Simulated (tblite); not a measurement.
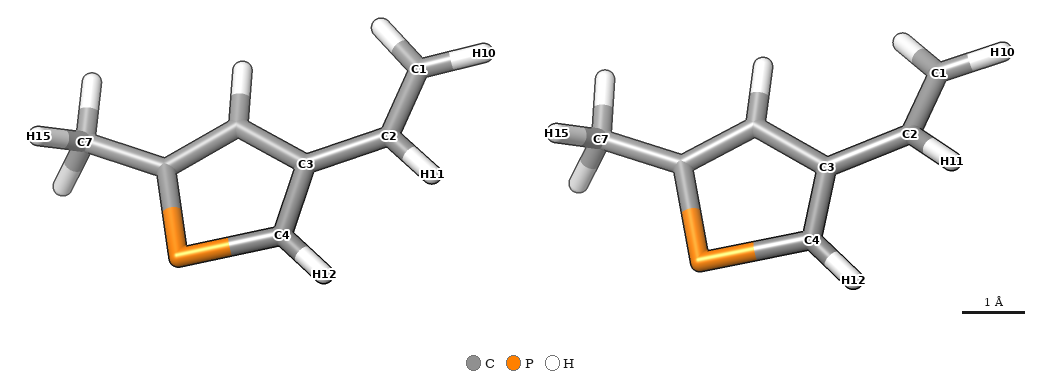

Two geometries of C₇H₈P (charge −1), drawn at one scale. One is the start of a relaxation, the other its converged end. A stick model, seen at a tilt.

All numbers below come from GFN2-xTB geometry optimisation, gas phase in tblite. 

### Which geometry has the lower energy?

The left one is the relaxed one. The largest moves after the best rigid fit, 0.35 Å, are those of H atoms. Largest moves by element: H 0.35 Å, C 0.17 Å, P 0.16 Å. Near-neighbour distances that change, for instance: C–P 1.871 → 1.732 Å, C–P 1.860 → 1.771 Å, C–C 1.484 → 1.416 Å, C–C 1.468 → 1.431 Å. Among the angles between lasting bonds that change: C–C–P 106.5° → 114.0°, C–C–C 130.0° → 124.2°, P–C–C 106.1° → 112.0°. After 45 geometry steps the energy has fallen by 63.0 kJ/mol.

Run time: the GFN2-xTB geometry optimisation behind this (16 atoms in its input) needed 0.29 s on one thread of Arm Neoverse V1, with a peak memory of 0.18 GiB. The host was shared with other jobs.
